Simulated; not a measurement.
# Molecular dynamics, with input and output: BSiH6O2F (part 1 of 3)

- system: BSiH6O2F
- method: RHF/6-31G*

It belongs to a series of runs on one base structure; here: dynamics from the highest image of the converged band. Figures and captions count atoms from 1; the log counts them from 0 in places.

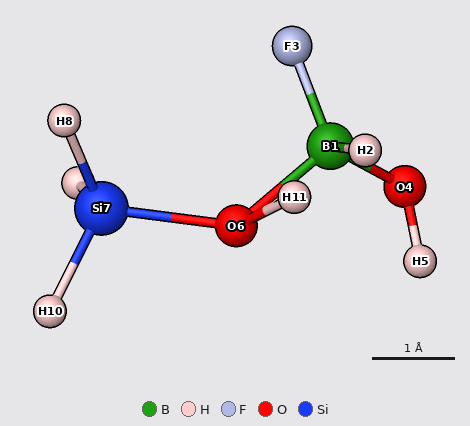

**Figure 1.** The input geometry (ball-and-stick view, seen at a tilt; atoms are numbered from 1 in the order of the input). Bond lengths as drawn: B–F 1.34 Å, B–H 1.40 Å, B–O 1.36 to 1.56 Å, H–O 0.95 to 1.19 Å, H–Si 1.47 Å and O–Si 1.68 Å.

Summary:

| quantity | value |
| --- | --- |
| outcome | finished |
| mean temperature over the second half | 1363 K |
| trajectory | 200 steps, 100 fs |
| ensemble | nve |
| temperature in the input | 100.0 K |
| time step | 0.5 fs |
| potential energy (last step) | −15411.7447 eV |
| mean-field energy (last step) | −15411.7447 eV |
| largest force (length of the vector) (last step) | 2.919 eV/Å |
| hardware | 1 thread of Arm Neoverse V1, 24 GiB of memory available, shared host |
| wall time | 6.2 min |
| peak memory | 0.17 GiB |

Remarks:

So short a trajectory is not equilibrated.

Input:
```yaml
crystal:
  periodic: [false, false, false]
  atoms:
    - { symbol: B, position_ang: [0.07949, 0.06813, 0.174471] }
    - { symbol: H, position_ang: [-0.314906, -0.972097, 1.019548] }
    - { symbol: F, position_ang: [1.408257, -0.002551, 0.032575] }
    - { symbol: O, position_ang: [-0.671085, 0.14949, -0.95912] }
    - { symbol: H, position_ang: [-1.582329, 0.349202, -0.80685] }
    - { symbol: O, position_ang: [-0.310712, 1.073083, 1.306979] }
    - { symbol: Si, position_ang: [0.64778, 2.239869, 2.049152] }
    - { symbol: H, position_ang: [1.707824, 1.58449, 2.827831] }
    - { symbol: H, position_ang: [1.216926, 3.114128, 1.018328] }
    - { symbol: H, position_ang: [-0.232544, 2.999717, 2.946948] }
    - { symbol: H, position_ang: [-0.423401, -0.087161, 1.563039] }
basis:
  gaussian: { orbitals: "6-31G*" }
hamiltonian:
  xc: hf
md:
  timestep: 0.5
  n_steps: 200
  ensemble: nve
  temperature: 100.0
  initial_velocities: maxwell_boltzmann
  seed: 2255
```

Launch command:
```bash
dft run input.yaml --threads 1 --pin off --max-ram 2048MiB --backend cpu --events-out ev --progress --plain --runs-dir out
```

What the program printed:
```
Engine: dft, aarch64-unknown-linux-gnu
Functional definition: HF
  exchange = exact_x
  correlation = 0
950 factors; integrals over basis functions are off by at most 5.0e-4 eV
mean field evaluation 1: about -15406.2954 eV, gradient 4.4e1 eV
mean field evaluation 2: about -15406.3735 eV, gradient 4.4e1 eV
mean field evaluation 4: about -15410.2275 eV, gradient 3.3e0 eV
mean field evaluation 8: about -15410.2644 eV, gradient 1.9e-4 eV
mean field -15410.26444524 eV, -566.3167729103 hartree, gradient 1.8e-5 eV, S^2 0.000000; 0 other end points of the search recorded, 0 dependent functions left out
the calculation of the forces begins
reference -15410.26444524 eV, -566.3167729103 hartree; 25, 25 occupied and 66, 66 virtual orbitals, 950 factors
md step     0: t =     0.00 fs  T =   100.0 K  F+E_penalty+E_count = -15410.26444524 eV  E_kin = 0.116334 eV  conserved = -15410.14811124 eV  (32 SCF iters)
these checks for a lower state are left out or cut short: starts, cluster_reference, orbital_swaps, neighbouring_geometries, increment
950 factors; integrals over basis functions are off by at most 5.0e-4 eV
mean field evaluation 16: about -15410.2617 eV, gradient 1.6e-5 eV
mean field -15410.26168287 eV, -566.3166713949 hartree, gradient 1.7e-5 eV, S^2 0.000000; 0 other end points of the search recorded, 0 dependent functions left out
the calculation of the forces begins
reference -15410.26168287 eV, -566.3166713949 hartree; 25, 25 occupied and 66, 66 virtual orbitals, 950 factors
md step     1: t =     0.50 fs  T =    97.7 K  F+E_penalty+E_count = -15410.26168287 eV  E_kin = 0.113631 eV  conserved = -15410.14805153 eV  (25 SCF iters)
[... from here on the SCF iterations and repeated set-up lines of each step are left out, up to the last step ...]
md step     2: t =     1.00 fs  T =    91.5 K  F+E_penalty+E_count = -15410.25435035 eV  E_kin = 0.106460 eV  conserved = -15410.14789026 eV  (26 SCF iters)
md step     3: t =     1.50 fs  T =    83.6 K  F+E_penalty+E_count = -15410.24494348 eV  E_kin = 0.097234 eV  conserved = -15410.14770930 eV  (26 SCF iters)
md step     4: t =     2.00 fs  T =    76.2 K  F+E_penalty+E_count = -15410.23624851 eV  E_kin = 0.088645 eV  conserved = -15410.14760359 eV  (25 SCF iters)
md step     5: t =     2.50 fs  T =    70.7 K  F+E_penalty+E_count = -15410.22991173 eV  E_kin = 0.082299 eV  conserved = -15410.14761280 eV  (25 SCF iters)
md step     6: t =     3.00 fs  T =    67.2 K  F+E_penalty+E_count = -15410.22583353 eV  E_kin = 0.078137 eV  conserved = -15410.14769618 eV  (26 SCF iters)
md step     7: t =     3.50 fs  T =    64.5 K  F+E_penalty+E_count = -15410.22276804 eV  E_kin = 0.074996 eV  conserved = -15410.14777194 eV  (26 SCF iters)
md step     8: t =     4.00 fs  T =    61.7 K  F+E_penalty+E_count = -15410.21955030 eV  E_kin = 0.071768 eV  conserved = -15410.14778219 eV  (26 SCF iters)
md step     9: t =     4.50 fs  T =    58.7 K  F+E_penalty+E_count = -15410.21599089 eV  E_kin = 0.068265 eV  conserved = -15410.14772582 eV  (26 SCF iters)
md step    10: t =     5.00 fs  T =    56.1 K  F+E_penalty+E_count = -15410.21292467 eV  E_kin = 0.065280 eV  conserved = -15410.14764487 eV  (27 SCF iters)
md step    11: t =     5.50 fs  T =    55.0 K  F+E_penalty+E_count = -15410.21158039 eV  E_kin = 0.063988 eV  conserved = -15410.14759206 eV  (26 SCF iters)
md step    12: t =     6.00 fs  T =    56.0 K  F+E_penalty+E_count = -15410.21277039 eV  E_kin = 0.065170 eV  conserved = -15410.14760080 eV  (24 SCF iters)
md step    13: t =     6.50 fs  T =    59.0 K  F+E_penalty+E_count = -15410.21635983 eV  E_kin = 0.068688 eV  conserved = -15410.14767175 eV  (25 SCF iters)
md step    14: t =     7.00 fs  T =    63.2 K  F+E_penalty+E_count = -15410.22125622 eV  E_kin = 0.073486 eV  conserved = -15410.14777040 eV  (25 SCF iters)
md step    15: t =     7.50 fs  T =    67.2 K  F+E_penalty+E_count = -15410.22595942 eV  E_kin = 0.078123 eV  conserved = -15410.14783669 eV  (26 SCF iters)
md step    16: t =     8.00 fs  T =    70.2 K  F+E_penalty+E_count = -15410.22951561 eV  E_kin = 0.081709 eV  conserved = -15410.14780633 eV  (26 SCF iters)
md step    17: t =     8.50 fs  T =    72.9 K  F+E_penalty+E_count = -15410.23251108 eV  E_kin = 0.084865 eV  conserved = -15410.14764654 eV  (33 SCF iters)
md step    18: t =     9.00 fs  T =    77.5 K  F+E_penalty+E_count = -15410.23755881 eV  E_kin = 0.090173 eV  conserved = -15410.14738602 eV  (33 SCF iters)
md step    19: t =     9.50 fs  T =    87.4 K  F+E_penalty+E_count = -15410.24882269 eV  E_kin = 0.101705 eV  conserved = -15410.14711725 eV  (33 SCF iters)
md step    20: t =    10.00 fs  T =   106.3 K  F+E_penalty+E_count = -15410.27061690 eV  E_kin = 0.123670 eV  conserved = -15410.14694671 eV  (33 SCF iters)
md step    21: t =    10.50 fs  T =   136.6 K  F+E_penalty+E_count = -15410.30582684 eV  E_kin = 0.158895 eV  conserved = -15410.14693206 eV  (33 SCF iters)
md step    22: t =    11.00 fs  T =   178.8 K  F+E_penalty+E_count = -15410.35507941 eV  E_kin = 0.208014 eV  conserved = -15410.14706575 eV  (32 SCF iters)
md step    23: t =    11.50 fs  T =   231.7 K  F+E_penalty+E_count = -15410.41691863 eV  E_kin = 0.269602 eV  conserved = -15410.14731686 eV  (35 SCF iters)
md step    24: t =    12.00 fs  T =   292.9 K  F+E_penalty+E_count = -15410.48839626 eV  E_kin = 0.340729 eV  conserved = -15410.14766732 eV  (31 SCF iters)
md step    25: t =    12.50 fs  T =   358.9 K  F+E_penalty+E_count = -15410.56553796 eV  E_kin = 0.417466 eV  conserved = -15410.14807215 eV  (31 SCF iters)
md step    26: t =    13.00 fs  T =   426.2 K  F+E_penalty+E_count = -15410.64416720 eV  E_kin = 0.495800 eV  conserved = -15410.14836769 eV  (31 SCF iters)
md step    27: t =    13.50 fs  T =   493.3 K  F+E_penalty+E_count = -15410.72218620 eV  E_kin = 0.573889 eV  conserved = -15410.14829705 eV  (31 SCF iters)
md step    28: t =    14.00 fs  T =   562.9 K  F+E_penalty+E_count = -15410.80270052 eV  E_kin = 0.654882 eV  conserved = -15410.14781837 eV  (31 SCF iters)
md step    29: t =    14.50 fs  T =   641.5 K  F+E_penalty+E_count = -15410.89370606 eV  E_kin = 0.746243 eV  conserved = -15410.14746290 eV  (31 SCF iters)
md step    30: t =    15.00 fs  T =   732.5 K  F+E_penalty+E_count = -15411.00020919 eV  E_kin = 0.852203 eV  conserved = -15410.14800576 eV  (31 SCF iters)
md step    31: t =    15.50 fs  T =   829.1 K  F+E_penalty+E_count = -15411.11403717 eV  E_kin = 0.964565 eV  conserved = -15410.14947178 eV  (31 SCF iters)
md step    32: t =    16.00 fs  T =   914.1 K  F+E_penalty+E_count = -15411.21433251 eV  E_kin = 1.063430 eV  conserved = -15410.15090211 eV  (31 SCF iters)
md step    33: t =    16.50 fs  T =   971.2 K  F+E_penalty+E_count = -15411.28122047 eV  E_kin = 1.129860 eV  conserved = -15410.15136004 eV  (31 SCF iters)
md step    34: t =    17.00 fs  T =   995.7 K  F+E_penalty+E_count = -15411.30910899 eV  E_kin = 1.158363 eV  conserved = -15410.15074577 eV  (31 SCF iters)
md step    35: t =    17.50 fs  T =   996.0 K  F+E_penalty+E_count = -15411.30832131 eV  E_kin = 1.158716 eV  conserved = -15410.14960554 eV  (31 SCF iters)
md step    36: t =    18.00 fs  T =   987.4 K  F+E_penalty+E_count = -15411.29718795 eV  E_kin = 1.148630 eV  conserved = -15410.14855793 eV  (31 SCF iters)
md step    37: t =    18.50 fs  T =   984.0 K  F+E_penalty+E_count = -15411.29268485 eV  E_kin = 1.144733 eV  conserved = -15410.14795222 eV  (31 SCF iters)
md step    38: t =    19.00 fs  T =   994.6 K  F+E_penalty+E_count = -15411.30486619 eV  E_kin = 1.157025 eV  conserved = -15410.14784147 eV  (32 SCF iters)
md step    39: t =    19.50 fs  T =  1020.9 K  F+E_penalty+E_count = -15411.33576181 eV  E_kin = 1.187643 eV  conserved = -15410.14811904 eV  (32 SCF iters)
md step    40: t =    20.00 fs  T =  1059.2 K  F+E_penalty+E_count = -15411.38084020 eV  E_kin = 1.232178 eV  conserved = -15410.14866248 eV  (32 SCF iters)
md step    41: t =    20.50 fs  T =  1101.6 K  F+E_penalty+E_count = -15411.43094763 eV  E_kin = 1.281570 eV  conserved = -15410.14937749 eV  (32 SCF iters)
md step    42: t =    21.00 fs  T =  1138.0 K  F+E_penalty+E_count = -15411.47400791 eV  E_kin = 1.323873 eV  conserved = -15410.15013524 eV  (32 SCF iters)
md step    43: t =    21.50 fs  T =  1157.6 K  F+E_penalty+E_count = -15411.49738678 eV  E_kin = 1.346734 eV  conserved = -15410.15065276 eV  (32 SCF iters)
md step    44: t =    22.00 fs  T =  1153.6 K  F+E_penalty+E_count = -15411.49253294 eV  E_kin = 1.342062 eV  conserved = -15410.15047119 eV  (32 SCF iters)
md step    45: t =    22.50 fs  T =  1128.3 K  F+E_penalty+E_count = -15411.46187222 eV  E_kin = 1.312620 eV  conserved = -15410.14925174 eV  (32 SCF iters)
md step    46: t =    23.00 fs  T =  1096.7 K  F+E_penalty+E_count = -15411.42325170 eV  E_kin = 1.275865 eV  conserved = -15410.14738689 eV  (34 SCF iters)
md step    47: t =    23.50 fs  T =  1080.8 K  F+E_penalty+E_count = -15411.40351513 eV  E_kin = 1.257361 eV  conserved = -15410.14615438 eV  (31 SCF iters)
md step    48: t =    24.00 fs  T =  1094.8 K  F+E_penalty+E_count = -15411.42017393 eV  E_kin = 1.273591 eV  conserved = -15410.14658278 eV  (31 SCF iters)
md step    49: t =    24.50 fs  T =  1133.8 K  F+E_penalty+E_count = -15411.46720173 eV  E_kin = 1.318996 eV  conserved = -15410.14820608 eV  (31 SCF iters)
md step    50: t =    25.00 fs  T =  1179.2 K  F+E_penalty+E_count = -15411.52141064 eV  E_kin = 1.371759 eV  conserved = -15410.14965130 eV  (32 SCF iters)
md step    51: t =    25.50 fs  T =  1213.4 K  F+E_penalty+E_count = -15411.56170845 eV  E_kin = 1.411580 eV  conserved = -15410.15012833 eV  (32 SCF iters)
md step    52: t =    26.00 fs  T =  1230.3 K  F+E_penalty+E_count = -15411.58100602 eV  E_kin = 1.431205 eV  conserved = -15410.14980099 eV  (32 SCF iters)
md step    53: t =    26.50 fs  T =  1233.9 K  F+E_penalty+E_count = -15411.58457909 eV  E_kin = 1.435397 eV  conserved = -15410.14918237 eV  (33 SCF iters)
md step    54: t =    27.00 fs  T =  1232.7 K  F+E_penalty+E_count = -15411.58267407 eV  E_kin = 1.434046 eV  conserved = -15410.14862817 eV  (33 SCF iters)
md step    55: t =    27.50 fs  T =  1234.9 K  F+E_penalty+E_count = -15411.58485148 eV  E_kin = 1.436590 eV  conserved = -15410.14826103 eV  (33 SCF iters)
md step    56: t =    28.00 fs  T =  1246.1 K  F+E_penalty+E_count = -15411.59768360 eV  E_kin = 1.449586 eV  conserved = -15410.14809722 eV  (32 SCF iters)
md step    57: t =    28.50 fs  T =  1268.8 K  F+E_penalty+E_count = -15411.62417636 eV  E_kin = 1.476017 eV  conserved = -15410.14815897 eV  (32 SCF iters)
md step    58: t =    29.00 fs  T =  1302.1 K  F+E_penalty+E_count = -15411.66329816 eV  E_kin = 1.514808 eV  conserved = -15410.14849043 eV  (32 SCF iters)
md step    59: t =    29.50 fs  T =  1341.2 K  F+E_penalty+E_count = -15411.70937091 eV  E_kin = 1.560292 eV  conserved = -15410.14907843 eV  (33 SCF iters)
md step    60: t =    30.00 fs  T =  1377.7 K  F+E_penalty+E_count = -15411.75249190 eV  E_kin = 1.602771 eV  conserved = -15410.14972129 eV  (33 SCF iters)
md step    61: t =    30.50 fs  T =  1402.8 K  F+E_penalty+E_count = -15411.78184870 eV  E_kin = 1.631880 eV  conserved = -15410.14996890 eV  (32 SCF iters)
md step    62: t =    31.00 fs  T =  1412.4 K  F+E_penalty+E_count = -15411.79248257 eV  E_kin = 1.643106 eV  conserved = -15410.14937644 eV  (31 SCF iters)
md step    63: t =    31.50 fs  T =  1412.6 K  F+E_penalty+E_count = -15411.79147181 eV  E_kin = 1.643352 eV  conserved = -15410.14812021 eV  (32 SCF iters)
md step    64: t =    32.00 fs  T =  1416.4 K  F+E_penalty+E_count = -15411.79505240 eV  E_kin = 1.647796 eV  conserved = -15410.14725622 eV  (32 SCF iters)
md step    65: t =    32.50 fs  T =  1432.4 K  F+E_penalty+E_count = -15411.81406791 eV  E_kin = 1.666348 eV  conserved = -15410.14771984 eV  (32 SCF iters)
md step    66: t =    33.00 fs  T =  1454.8 K  F+E_penalty+E_count = -15411.84158649 eV  E_kin = 1.692482 eV  conserved = -15410.14910422 eV  (32 SCF iters)
md step    67: t =    33.50 fs  T =  1468.4 K  F+E_penalty+E_count = -15411.85846252 eV  E_kin = 1.708301 eV  conserved = -15410.15016161 eV  (32 SCF iters)
md step    68: t =    34.00 fs  T =  1461.5 K  F+E_penalty+E_count = -15411.85039342 eV  E_kin = 1.700182 eV  conserved = -15410.15021127 eV  (34 SCF iters)
md step    69: t =    34.50 fs  T =  1434.1 K  F+E_penalty+E_count = -15411.81778761 eV  E_kin = 1.668308 eV  conserved = -15410.14947916 eV  (32 SCF iters)
md step    70: t =    35.00 fs  T =  1396.3 K  F+E_penalty+E_count = -15411.77292844 eV  E_kin = 1.624421 eV  conserved = -15410.14850793 eV  (32 SCF iters)
md step    71: t =    35.50 fs  T =  1361.8 K  F+E_penalty+E_count = -15411.73197908 eV  E_kin = 1.584286 eV  conserved = -15410.14769306 eV  (33 SCF iters)
md step    72: t =    36.00 fs  T =  1342.2 K  F+E_penalty+E_count = -15411.70865686 eV  E_kin = 1.561431 eV  conserved = -15410.14722588 eV  (32 SCF iters)
md step    73: t =    36.50 fs  T =  1344.1 K  F+E_penalty+E_count = -15411.71088994 eV  E_kin = 1.563696 eV  conserved = -15410.14719398 eV  (32 SCF iters)
md step    74: t =    37.00 fs  T =  1368.1 K  F+E_penalty+E_count = -15411.73922835 eV  E_kin = 1.591592 eV  conserved = -15410.14763616 eV  (33 SCF iters)
md step    75: t =    37.50 fs  T =  1407.8 K  F+E_penalty+E_count = -15411.78626660 eV  E_kin = 1.637769 eV  conserved = -15410.14849790 eV  (33 SCF iters)
md step    76: t =    38.00 fs  T =  1451.2 K  F+E_penalty+E_count = -15411.83774013 eV  E_kin = 1.688221 eV  conserved = -15410.14951928 eV  (32 SCF iters)
md step    77: t =    38.50 fs  T =  1484.2 K  F+E_penalty+E_count = -15411.87685297 eV  E_kin = 1.726683 eV  conserved = -15410.15017043 eV  (32 SCF iters)
md step    78: t =    39.00 fs  T =  1497.9 K  F+E_penalty+E_count = -15411.89245871 eV  E_kin = 1.742593 eV  conserved = -15410.14986554 eV  (32 SCF iters)
md step    79: t =    39.50 fs  T =  1494.8 K  F+E_penalty+E_count = -15411.88750731 eV  E_kin = 1.738920 eV  conserved = -15410.14858772 eV  (32 SCF iters)
md step    80: t =    40.00 fs  T =  1488.4 K  F+E_penalty+E_count = -15411.87886272 eV  E_kin = 1.731520 eV  conserved = -15410.14734318 eV  (32 SCF iters)
md step    81: t =    40.50 fs  T =  1492.1 K  F+E_penalty+E_count = -15411.88317331 eV  E_kin = 1.735833 eV  conserved = -15410.14734044 eV  (32 SCF iters)
md step    82: t =    41.00 fs  T =  1506.1 K  F+E_penalty+E_count = -15411.90059736 eV  E_kin = 1.752084 eV  conserved = -15410.14851338 eV  (32 SCF iters)
md step    83: t =    41.50 fs  T =  1518.0 K  F+E_penalty+E_count = -15411.91563397 eV  E_kin = 1.765978 eV  conserved = -15410.14965628 eV  (31 SCF iters)
md step    84: t =    42.00 fs  T =  1515.8 K  F+E_penalty+E_count = -15411.91331370 eV  E_kin = 1.763381 eV  conserved = -15410.14993245 eV  (32 SCF iters)
md step    85: t =    42.50 fs  T =  1497.0 K  F+E_penalty+E_count = -15411.89102631 eV  E_kin = 1.741558 eV  conserved = -15410.14946877 eV  (32 SCF iters)
md step    86: t =    43.00 fs  T =  1468.5 K  F+E_penalty+E_count = -15411.85718671 eV  E_kin = 1.708405 eV  conserved = -15410.14878135 eV  (32 SCF iters)
```
